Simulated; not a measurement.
# 6-layer 1T-PtTe2 (AA) in a perpendicular field

Aim: how the 6-layer 1T-PtTe2 (AA) screens a field along its normal, and what the field does to its bands. A positive field points along +c.

Method: plane-wave DFT, PBE-D3(BJ), built-in PAW.

### 1. The starting structure

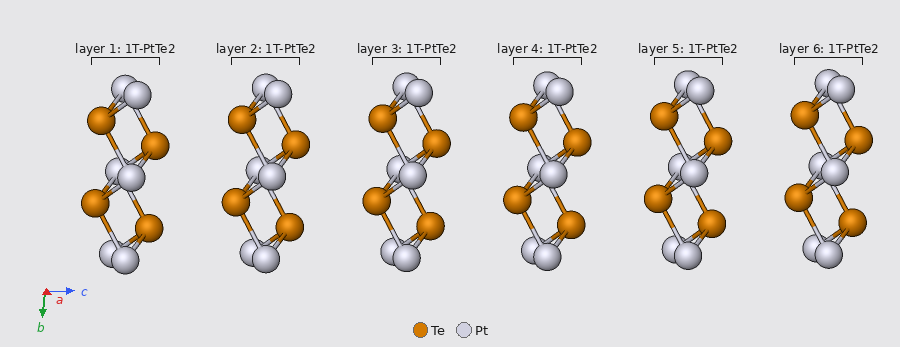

Start, viewed from the side, with the c axis across the page; tellurium orange, platinum light grey. 1×2×1 cells are drawn. Some periodic images of atoms are drawn too.

The cell holds 18 atoms: 12 Te and 6 Pt. Its edges and angles: a = 4.020 Å, b = 4.020 Å, c = 93.390 Å, α = 90.0°, β = 90.0°, γ = 120.0°. Regions: layer 1: 1T-PtTe2, 3 atoms (2 Te and 1 Pt); layer 2: 1T-PtTe2, 3 atoms (2 Te and 1 Pt); layer 3: 1T-PtTe2, 3 atoms (2 Te and 1 Pt); layer 4: 1T-PtTe2, 3 atoms (2 Te and 1 Pt); layer 5: 1T-PtTe2, 3 atoms (2 Te and 1 Pt); layer 6: 1T-PtTe2, 3 atoms (2 Te and 1 Pt). Vacuum lies along c.

### 2. Relaxing the slab

The starting cell is a guess, so the in-plane lattice and the atoms are relaxed first, with the slab cut off from its images along the normal.

Input file input.yaml:

```yaml
crystal:
  lattice:
    - [4.02, 0.0, 0.0]
    - [-2.01, 3.4814221232, 0.0]
    - [0.0, 0.0, 93.3899606562]
  atoms:
    - { symbol: Te, position: [0.6666666667, 0.3333333333, 0.3330122401] }
    - { symbol: Pt, position: [0.0, 0.0, 0.3461203234] }
    - { symbol: Te, position: [0.3333333333, 0.6666666667, 0.3592284068] }
    - { symbol: Te, position: [0.6666666667, 0.3333333333, 0.3945641107] }
    - { symbol: Pt, position: [0.0, 0.0, 0.4076721941] }
    - { symbol: Te, position: [0.3333333333, 0.6666666667, 0.4207802774] }
    - { symbol: Te, position: [0.6666666667, 0.3333333333, 0.4561159814] }
    - { symbol: Pt, position: [0.0, 0.0, 0.4692240647] }
    - { symbol: Te, position: [0.3333333333, 0.6666666667, 0.482332148] }
    - { symbol: Te, position: [0.6666666667, 0.3333333333, 0.517667852] }
    - { symbol: Pt, position: [0.0, 0.0, 0.5307759353] }
    - { symbol: Te, position: [0.3333333333, 0.6666666667, 0.5438840186] }
    - { symbol: Te, position: [0.6666666667, 0.3333333333, 0.5792197226] }
    - { symbol: Pt, position: [0.0, 0.0, 0.5923278059] }
    - { symbol: Te, position: [0.3333333333, 0.6666666667, 0.6054358893] }
    - { symbol: Te, position: [0.6666666667, 0.3333333333, 0.6407715932] }
    - { symbol: Pt, position: [0.0, 0.0, 0.6538796766] }
    - { symbol: Te, position: [0.3333333333, 0.6666666667, 0.6669877599] }
  periodic: [true, true, false]
kpoints:
  mp_grid: { grid: [12, 12, 1] }
hamiltonian:
  xc: pbe
  dispersion: d3bj
scf:
  occupations: { method: fermi_dirac, width: 0.05 }
  convergence: { dr2_threshold: 1.0e-09 }
relax:
  f_tol: 0.004
  max_steps: 90
  cell: {}
output:
  write_potential: true
  write_density: true
  volumetric_format: npy
```

Launch:

```
> dft run input.yaml --threads 4 --pin off --max-ram 16384MiB --backend cpu --events-out ev --progress --plain --runs-dir out
```

Numbers of over 12 decimals in the logs are rounded to 6 here.

The log of the run:

```text
Warning: relax.cell: scf.convergence.dr2_threshold = 1e-9 eV is looser than the 1.0609373793e-10 eV advised for a relaxation that steers and ends on the stress (1e-10 eV for each atom of the cell: 18, times the square of relax.cell.stress_2d_tol = 0.05 N/m over 41.2 Å (the atoms' height at the walk's start and 5 Å past either face), 1.214e-2 GPa, over a crystal's default 0.05). What an SCF threshold leaves in a stress goes as its square root, and in the free energy as the threshold itself, and one threshold admits the most on a small cell: [figures from the program's tests cut] Set scf.convergence.dr2_threshold to 1.0609373793e-10 eV or tighter. [rest of the remark cut]
Engine: dft, aarch64-unknown-linux-gnu
Pseudopotentials: kind: paw
Pseudopotential: Te, paw, valence charge 16, recommended cutoff 420 eV (normal), Te.paw
Pseudopotential: Pt, paw, valence charge 18, recommended cutoff 420 eV (normal), Pt.paw
Functional definition: PBE
  parameter kappa = 0.804
  parameter beta = 0.066725
  exchange = pbe_x(kappa = kappa, mu = beta*pi^2/3)
  correlation = pbe_c(beta = beta)
Crystal: 18 atoms, lattice volume = 1307.022 Å³
Basis set: ecut = 420 eV, 25669 PW (Γ), exchange–correlation on 54×54×1250 points (8 copies of the dense FFT grid, shifted against one another)
Bands: 180, of which v1, the nominal top of the filled ones, is band 150 counted from 1 (149 counted from 0)
Symmetry: 12 space group operations
Space group: P-3m1 (ITA 164), of the structure as read, at distance tolerance 1.1e-4 Å
k-points: 19 of 144
Non-local potential: Te, projectors of the file, l = 0: 2, l = 1: 2, l = 2: 2, l = 3: 2
Non-local potential: Pt, projectors of the file, l = 0: 3, l = 1: 2, l = 2: 2, l = 3: 1
PAW form: soft (Blöchl's): semilocal exchange-correlation on the pseudo side does not see the compensation charge
PAW one-centre angular grid: Te, 590 points (default); XC on 64 Gauss nodes
PAW one-centre angular grid: Pt, 590 points (default); XC on 64 Gauss nodes
Initial density: superposition of atomic densities (neutral atoms: chi_scale 0, normalization atom), corrected by the library's trained network
Initial wavefunctions: pseudopotential atomic-orbital guess
Functional: x = pbe(κ = 0.804, μ = 0.219515), c = pbe(β = 0.066725)
SCF iter   1: F=—  HF=-158910.912936 eV  |F-HF|=—  |Δ(HF+E_count)|=         —  Δρ=1.46e-3  dr2=1.50e-1  ethr=1.77e-3  ⟨swp⟩=13.6  Hψ=22193  notcnv=0  defer=165
preconditioner: auto → LDOS  [metal: Δε(μ)=0.058 eV  Ē_g=9.051 eV  σ=0.050 eV  W_gap=0.28  n_scr=260 (ndim 8)  ℏωp=11.8 eV  f_vac=0.630  D(μ)=5.09/eV (n_scr^D=24)  β→1.0]
SCF iter   2: F=—  HF=-158910.914069 eV  |F-HF|=—  |Δ(HF+E_count)|=   1.13e-3  Δρ=1.45e-3  dr2=6.69e-2  ethr=5.00e-5  ⟨swp⟩=3.8  Hψ=8010  notcnv=0  defer=276
SCF iter   3: F=—  HF=-158910.897619 eV  |F-HF|=—  |Δ(HF+E_count)|=   1.64e-2  Δρ=2.42e-4  dr2=4.45e-3  ethr=2.23e-5  ⟨swp⟩=2.9  Hψ=6372  notcnv=0  defer=276
SCF iter   4: F=—  HF=-158910.897257 eV  |F-HF|=—  |Δ(HF+E_count)|=   3.63e-4  Δρ=7.60e-5  dr2=3.75e-4  ethr=1.48e-6  ⟨swp⟩=3.4  Hψ=6230  notcnv=0  defer=276
SCF iter   5: F=—  HF=-158910.897266 eV  |F-HF|=—  |Δ(HF+E_count)|=   9.11e-6  Δρ=3.55e-5  dr2=8.05e-5  ethr=1.25e-7  ⟨swp⟩=3.1  Hψ=6404  notcnv=0  defer=276
SCF iter   6: F=—  HF=-158910.897294 eV  |F-HF|=—  |Δ(HF+E_count)|=   2.85e-5  Δρ=1.39e-5  dr2=4.18e-6  ethr=2.68e-8  ⟨swp⟩=3.3  Hψ=5290  notcnv=0  defer=276
SCF iter   7: F=—  HF=-158910.897165 eV  |F-HF|=—  |Δ(HF+E_count)|=   1.30e-4  Δρ=4.81e-6  dr2=5.93e-7  ethr=1.39e-9  ⟨swp⟩=3.0  Hψ=6675  notcnv=0  defer=276
SCF iter   8: F=—  HF=-158910.897165 eV  |F-HF|=—  |Δ(HF+E_count)|=   7.16e-7  Δρ=1.79e-6  dr2=5.68e-8  ethr=1.98e-10  ⟨swp⟩=3.1  Hψ=5595  notcnv=0  defer=276
SCF iter   9: F=—  HF=-158910.897165 eV  |F-HF|=—  |Δ(HF+E_count)|=   4.67e-8  Δρ=6.04e-7  dr2=6.90e-9  ethr=1.89e-11  ⟨swp⟩=3.9  Hψ=7464  notcnv=0  defer=276
SCF iter  10: F=-158910.897165 eV  HF=-158910.897165 eV  |F-HF|=1.16e-8  |Δ(HF+E_count)|=   8.99e-9  Δρ=2.15e-7  dr2=8.61e-10  ethr=1.00e-12  ⟨swp⟩=11.9  Hψ=24457  notcnv=0
SCF 1 converged in 10 iterations: F = -158910.897165 eV  dr2 = 8.61e-10
  greatest PAW one-centre occupation: 1.000 electrons in one spin orbital (limit 2), on the Pt atom at site 16 (counted from 0), in its partial waves of l = 0
relax step   1: F+E_penalty+E_count = -158910.89716545 eV  Δ(F+E_penalty+E_count) = +0.000e0 eV  max|allowed force component| = 2.093e0 eV/Å  Δτ_max = 0.0000 Å  P = +25.407 N/m  Ω = 1307.022 Å³  fix = [c, alpha, beta]  reactions: c +0.000 N/m  (10 SCF iters, accepted)
Crystal: 18 atoms, lattice volume = 1333.397 Å³
Basis set: ecut = 420 eV, 26029 PW (Γ), exchange–correlation on 54×54×1250 points (8 copies of the dense FFT grid, shifted against one another)
Initial density: handed on by an earlier stage of this run
Initial wavefunctions: those handed on with the density
iter 1 solved again at ethr=1.96e-4 eV; its pass at ethr=3.10e-3 eV (dr2=5.88e-1 eV) is discarded
SCF iter   1: F=—  HF=-158912.826451 eV  |F-HF|=—  |Δ(HF+E_count)|=         —  Δρ=6.24e-3  dr2=5.98e-1  ethr=1.96e-4  ⟨swp⟩=7.3  Hψ=21903  notcnv=0  defer=7
preconditioner: auto → LDOS  [metal: Δε(μ)=0.016 eV  Ē_g=8.432 eV  σ=0.050 eV  W_gap=0.08  n_scr=272 (ndim 8)  ℏωp=11.7 eV  f_vac=0.625  D(μ)=7.26/eV (n_scr^D=28)  β→1.0]
SCF iter   2: F=—  HF=-158912.820874 eV  |F-HF|=—  |Δ(HF+E_count)|=   5.58e-3  Δρ=3.21e-3  dr2=3.29e-1  ethr=1.96e-4  ⟨swp⟩=5.8  Hψ=9601  notcnv=0  defer=147
SCF iter   3: F=—  HF=-158912.759823 eV  |F-HF|=—  |Δ(HF+E_count)|=   6.11e-2  Δρ=9.62e-4  dr2=3.06e-2  ethr=1.10e-4  ⟨swp⟩=3.8  Hψ=7004  notcnv=0  defer=300
SCF iter   4: F=—  HF=-158912.754108 eV  |F-HF|=—  |Δ(HF+E_count)|=   5.72e-3  Δρ=1.93e-4  dr2=1.26e-3  ethr=1.02e-5  ⟨swp⟩=3.0  Hψ=6493  notcnv=0  defer=300
SCF iter   5: F=—  HF=-158912.754164 eV  |F-HF|=—  |Δ(HF+E_count)|=   5.68e-5  Δρ=4.41e-5  dr2=1.65e-4  ethr=4.19e-7  ⟨swp⟩=3.3  Hψ=5912  notcnv=0  defer=300
SCF iter   6: F=—  HF=-158912.754185 eV  |F-HF|=—  |Δ(HF+E_count)|=   2.09e-5  Δρ=1.86e-5  dr2=2.48e-5  ethr=5.51e-8  ⟨swp⟩=3.1  Hψ=5317  notcnv=0  defer=300
SCF iter   7: F=—  HF=-158912.754088 eV  |F-HF|=—  |Δ(HF+E_count)|=   9.69e-5  Δρ=7.06e-6  dr2=2.51e-6  ethr=8.26e-9  ⟨swp⟩=2.7  Hψ=5080  notcnv=0  defer=300
SCF iter   8: F=—  HF=-158912.754088 eV  |F-HF|=—  |Δ(HF+E_count)|=   4.41e-7  Δρ=2.55e-6  dr2=4.29e-7  ethr=8.35e-10  ⟨swp⟩=3.0  Hψ=5412  notcnv=0  defer=300
SCF iter   9: F=—  HF=-158912.754088 eV  |F-HF|=—  |Δ(HF+E_count)|=   4.48e-7  Δρ=9.66e-7  dr2=2.87e-8  ethr=1.43e-10  ⟨swp⟩=2.9  Hψ=5092  notcnv=0  defer=300
[...]
relax step  13: F+E_penalty+E_count = -158913.66789437 eV  Δ(F+E_penalty+E_count) = -9.644e-5 eV  max|allowed force component| = 2.643e-3 eV/Å  Δτ_max = 0.0032 Å  P = +0.022 N/m  Ω = 1319.873 Å³  energy of the carried Pulay correction = -1.182e-3 eV  fix = [c, alpha, beta]  reactions: c +0.000 N/m  (7 SCF iters, accepted)
Basis set: ecut = 420 eV, 25825 PW (Γ), exchange–correlation on 60×60×1250 points (8 copies of the dense FFT grid, shifted against one another)
Initial wavefunctions: pseudopotential atomic-orbital guess (no wavefunctions were taken with the density)
iter 1 solved again at ethr=1.28e-7 eV; its pass at ethr=3.10e-3 eV (dr2=3.84e-4 eV) is discarded
SCF iter   1: F=—  HF=-158913.664072 eV  |F-HF|=—  |Δ(HF+E_count)|=         —  Δρ=6.99e-5  dr2=1.63e-6  ethr=1.28e-7  ⟨swp⟩=8.1  Hψ=35846  notcnv=0  defer=8
preconditioner: auto → LDOS  [metal: Δε(μ)=0.040 eV  Ē_g=8.743 eV  σ=0.050 eV  W_gap=0.20  n_scr=272 (ndim 8)  ℏωp=11.7 eV  f_vac=0.660  D(μ)=7.14/eV (n_scr^D=28)  β→1.0]
SCF iter   2: F=—  HF=-158913.669009 eV  |F-HF|=—  |Δ(HF+E_count)|=   4.94e-3  Δρ=2.46e-6  dr2=2.36e-7  ethr=5.45e-10  ⟨swp⟩=4.7  Hψ=11902  notcnv=0  defer=25
SCF iter   3: F=—  HF=-158913.669001 eV  |F-HF|=—  |Δ(HF+E_count)|=   8.06e-6  Δρ=9.19e-7  dr2=2.83e-8  ethr=7.87e-11  ⟨swp⟩=3.1  Hψ=7135  notcnv=0  defer=27
SCF iter   4: F=—  HF=-158913.669006 eV  |F-HF|=—  |Δ(HF+E_count)|=   5.70e-6  Δρ=3.62e-7  dr2=5.55e-9  ethr=9.45e-12  ⟨swp⟩=3.2  Hψ=6795  notcnv=0  defer=27
SCF iter   5: F=-158913.669006 eV  HF=-158913.669006 eV  |F-HF|=6.66e-8  |Δ(HF+E_count)|=   7.95e-8  Δρ=1.61e-7  dr2=6.24e-10  ethr=1.00e-12  ⟨swp⟩=27.0  Hψ=34962  notcnv=0
SCF 14 converged in 5 iterations: F = -158913.669006 eV  dr2 = 6.24e-10
relax step  14: F+E_penalty+E_count = -158913.66900649 eV  Δ(F+E_penalty+E_count) = -1.112e-3 eV  max|allowed force component| = 2.620e-3 eV/Å  Δτ_max = 0.0000 Å  P = +0.014 N/m  Ω = 1319.873 Å³  fix = [c, alpha, beta]  reactions: c +0.000 N/m  stress off target by 1.41e-2 N/m on what of the cell is left free  SCF on the basis re-selected at this cell (its energy is not comparable with the rows above)  (5 SCF iters)
basis re-selected at this cell: Δ(F+E_penalty+E_count) = -1.112e-3 eV, ΔP = -0.008 N/m vs the last step (what re-selecting the basis moved, of the pressure what is left beyond the Pulay correction that the steps carried, after the strain that the cell walked since its last selection, with what the two solves' SCF thresholds leave and, on support functions, any second-order correction that the steps lacked; it is no measure of the basis error at this ecutwfc). The dense FFT grid was sized anew with the basis: this SCF ran on 30×30×625 points, the steps before it on 27×27×625, so part of this shift can come from that change (see relax.cell in the input reference). [rest of the remark cut]
WARN: The output density's exchange-correlation potential varies sharply where the density is thin. Do not read a vacuum level from v_tot or v_xc, or from such a field of the output density. On a cell that repeats whose density bears no net charge and no dipole along the vacuum's axis use v_es (v_loc + v_h of the components); under efield.dipole_correction with no amplitude use v_es + v_field, which holds any externa [...]
SCF converged after 5 iterations
Free energy (F): -158913.669006 eV
Harris-Foulkes:  -158913.669006 eV  (|F-HF|=6.66e-8)
Internal energy: -158913.611302 eV  (E = F + TS)
E sigma→0 (E₀):  -158913.640154 eV
Entropy (-TS):   -0.057704 eV (-3.206 meV/atom)
Fermi energy:    -4.364083 eV
--- Per-component energies (eV) ---
  E_band       = -9622.317916
  E_kinetic    = 6007.455095
  E_local      = -7617190.629868  (includes V_loc(G=0)·N_el)
  E_nonlocal   = -2528.479083
  E_hartree    = 3806732.366796
  E_xc         = -3070.434100
  E_vxc        = -3078.127283  (∫ρ·V_xc dr)
  E_paw        = -112675.876847  (= ΣΔE_a)
  E_vpaw       = -6297.306713  (= ΣTr[D̂ρ^β])
  E_aug_tail   = -0.000881  (compensation charges beyond the density's cutoff)
  E_ewald      = 3763821.452340
  E_disp       = -9.464757  (pairwise vdW)
  E_smearing   = -0.057704  (= −TS)
  E_closure    = 0.000000  (closes the sum)
  Σ components = -158913.669006   (vs F -158913.669006, Δ=0.00e0)
--- Forces (eV/Å), atoms counted from 1 ---
  atom   1  Te     0.00000000     0.00000000    -0.00262009
  atom   2  Pt    -0.00000000    -0.00000000    -0.00026705
  atom   3  Te     0.00000000    -0.00000000     0.00228594
  atom   4  Te     0.00000000     0.00000000     0.00031054
  atom   5  Pt    -0.00000000    -0.00000000     0.00019321
  atom   6  Te    -0.00000000     0.00000000     0.00128052
  atom   7  Te     0.00000000     0.00000000     0.00082641
  atom   8  Pt     0.00000000    -0.00000000    -0.00064065
  atom   9  Te     0.00000000    -0.00000000    -0.00202731
  atom  10  Te     0.00000000     0.00000000     0.00202731
  atom  11  Pt     0.00000000     0.00000000     0.00064065
  atom  12  Te     0.00000000    -0.00000000    -0.00082641
  atom  13  Te    -0.00000000     0.00000000    -0.00128052
  atom  14  Pt    -0.00000000     0.00000000    -0.00019321
  atom  15  Te     0.00000000    -0.00000000    -0.00031054
  atom  16  Te    -0.00000000     0.00000000    -0.00228594
  atom  17  Pt     0.00000000     0.00000000     0.00026705
  atom  18  Te     0.00000000    -0.00000000     0.00262009
  max |Σ_I F_I| component: 7.66e-18 eV/Å
--- 2D stress c σ (N/m, compression-positive) ---
        0.014090       0.000000      -0.000000
        0.000000       0.014090      -0.000000
       -0.000000      -0.000000       0.000000
  P = ½ c Tr σ = 0.0141 N/m
--- Band table (eV; the first three rows and the last of 19) ---
  k-point 0: bands = [... 146 lower, -4.7426, -4.0923, -3.4765, -3.4646, -3.4646, -3.2112, -3.2112, -2.9684, ... 26 higher]
  k-point 1: bands = [... 146 lower, -4.2804, -4.2072, -3.9759, -3.6542, -3.6175, -3.4016, -3.3246, -3.1105, ... 26 higher]
  k-point 2: bands = [... 146 lower, -4.9921, -4.6567, -4.3315, -3.9822, -3.8575, -3.6163, -3.5177, -3.4932, ... 26 higher]
  k-point 18: bands = [... 146 lower, -6.3431, -6.3431, -6.1410, -6.1410, -4.4894, -4.4894, -4.1285, -4.1285, ... 26 higher]
  the weakly bound empty levels are not read free of the cell's end (no_gap_told)
--- Relaxed structure (13 steps of the walk, 13 accepted, 1 SCFs on fresh bases) ---
  F+E_penalty+E_count = -158913.66900649 eV   max|allowed force component| = 2.620e-3 eV/Å   (the final SCF, on the basis selected at the relaxed cell)
  cell:  # Å, volume = 1319.8730 Å³
    - [4.039714, 0, 0]
    - [-2.019857, 3.498495, 0]
    - [0, 0, 93.3899606562]
  atoms:
    - { symbol: Te, position: [0.666667, 0.333333, 0.348344] }
    - { symbol: Pt, position: [8.487523574891449e-18, 1.6975047149782916e-17, 0.363220] }
    - { symbol: Te, position: [0.333333, 0.666667, 0.377652] }
    - { symbol: Te, position: [0.666667, 0.333333, 0.403332] }
    - { symbol: Pt, position: [5.072126877356526e-18, 1.014425375471305e-17, 0.417891] }
    - { symbol: Te, position: [0.333333, 0.666667, 0.432576] }
    - { symbol: Te, position: [0.666667, 0.333333, 0.458010] }
    - { symbol: Pt, position: [1.6939589502290776e-18, 3.387917900458152e-18, 0.472637] }
    - { symbol: Te, position: [0.333333, 0.666667, 0.487325] }
    - { symbol: Te, position: [0.666667, 0.333333, 0.512675] }
    - { symbol: Pt, position: [-1.6939589502290749e-18, -3.387917900458151e-18, 0.527363] }
    - { symbol: Te, position: [0.333333, 0.666667, 0.541990] }
    - { symbol: Te, position: [0.666667, 0.333333, 0.567424] }
    - { symbol: Pt, position: [-5.0721268773565254e-18, -1.0144253754713051e-17, 0.582109] }
    - { symbol: Te, position: [0.333333, 0.666667, 0.596668] }
    - { symbol: Te, position: [0.666667, 0.333333, 0.622348] }
    - { symbol: Pt, position: [-8.487523574891454e-18, -1.697504714978292e-17, 0.636780] }
    - { symbol: Te, position: [0.333333, 0.666667, 0.651656] }
```

Elapsed: 28 min, on 4 threads of Arm Neoverse V1, shared host; peak memory 6.1 GiB; 1.8 h of CPU time.

Relaxation path:

| step | energy less that of the first step (eV) | largest force component (eV/Å) | volume (Å³) |
| --- | --- | --- | --- |
| 1 | 0.0000 | 2.0928 | 1307.02 |
| 2 | -1.8569 | 0.4728 | 1333.40 |
| 3 | -2.2113 | 0.1800 | 1288.70 |
| 4 | -2.3125 | 0.1225 | 1286.52 |
| 5 | -2.4206 | 0.1109 | 1291.84 |
| 6 | -2.5203 | 0.0812 | 1295.91 |
| 7 | -2.6188 | 0.0976 | 1299.40 |
| 8 | -2.6821 | 0.1079 | 1303.56 |
| 9 | -2.7362 | 0.0759 | 1310.76 |
| 10 | -2.7660 | 0.0533 | 1316.31 |
| 11 | -2.7684 | 0.0363 | 1319.83 |
| 12 | -2.7706 | 0.0054 | 1320.47 |
| 13 | -2.7707 | 0.0026 | 1319.87 |
| 14* | -2.7718 | 0.0026 | 1319.87 |

Relaxation steps marked * repeat the geometry before them on a plane-wave basis chosen anew for their cell, so energy and pressure can jump there.

Forces are held to the 12 operations that the run works with; a distortion that breaks them can't arise in this run.

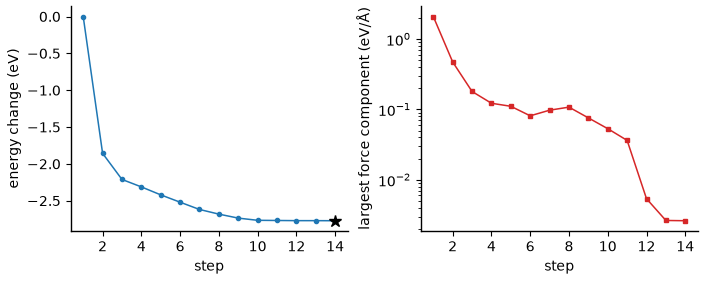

Energy and largest force along the relaxation. Stars mark steps on a basis chosen anew.

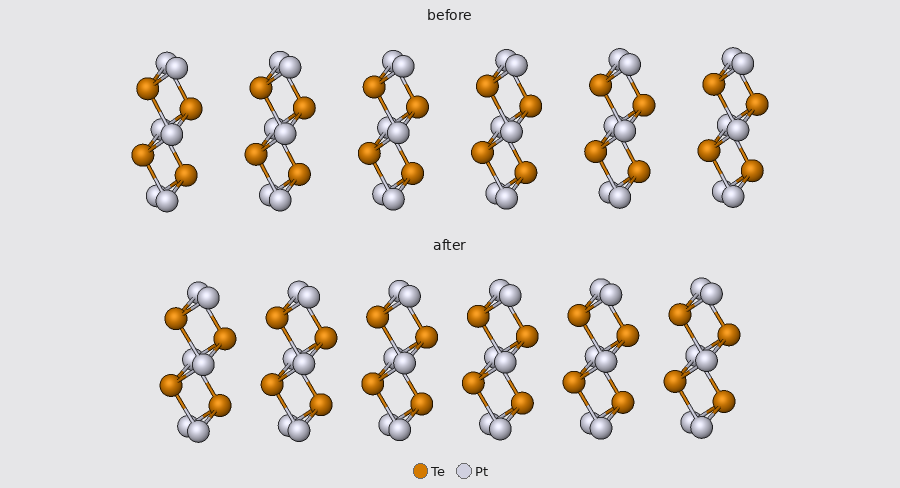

The structure before and after the relaxation, drawn at the same scale.

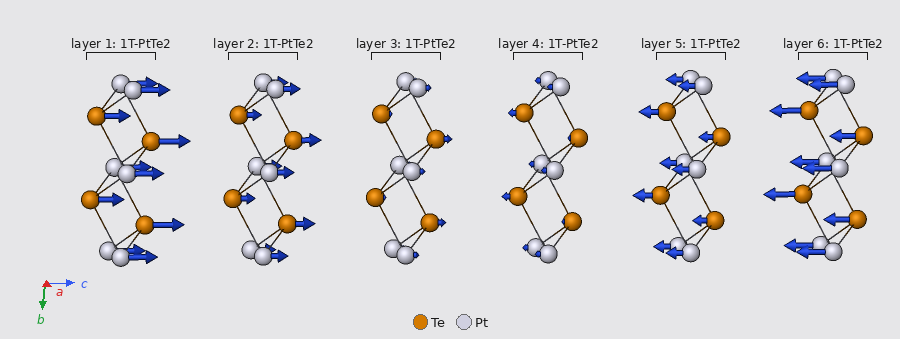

Displacements in the relaxation, scaled, measured against the changing cell; the longest in the cell stands for 1.72 Å. 1×2×1 cells are drawn. Some periodic images of atoms are drawn too.

| cell as run | before | after | change |
| --- | --- | --- | --- |
| a (Å) | 4.020 | 4.040 | +0.5 % |
| b (Å) | 4.020 | 4.040 | +0.5 % |

The atoms that moved most (Å, along periodic axes as changes of fractional coordinates times the final cell, across vacuum about the mean position):

| atom | dx | dy | dz | length |
| --- | --- | --- | --- | --- |
| Te16 | 0.000 | 0.000 | -1.721 | 1.721 |
| Te3 | 0.000 | 0.000 | 1.721 | 1.721 |
| Pt2 | 0.000 | 0.000 | 1.597 | 1.597 |
| Pt17 | 0.000 | 0.000 | -1.597 | 1.597 |
| Te1 | 0.000 | 0.000 | 1.432 | 1.432 |
| Te18 | 0.000 | 0.000 | -1.432 | 1.432 |
| Te13 | 0.000 | 0.000 | -1.102 | 1.102 |
| Te6 | 0.000 | 0.000 | 1.102 | 1.102 |

Numbers from this step:

* energy at zero smearing: -158913.6402 eV

The lattice constant a goes from 4.020 to 4.040 Å.

[end of part 1 of 2]

[Logs are printed without paths, hosts, clocks, repeated set-up lines and the standing remarks that a program may print on its own settings, such as how far it seeks lower states.]

[Hosts, paths, dates, database ids (printed as entryN), source tags and the programs' standing remarks are cut or masked in the printed files.]

[Maps of the electrostatic potential energy from the program leave out the sawtooth potential of an applied field or a dipole correction, so their vacuum need not be flat; planar profiles and work functions include it.]
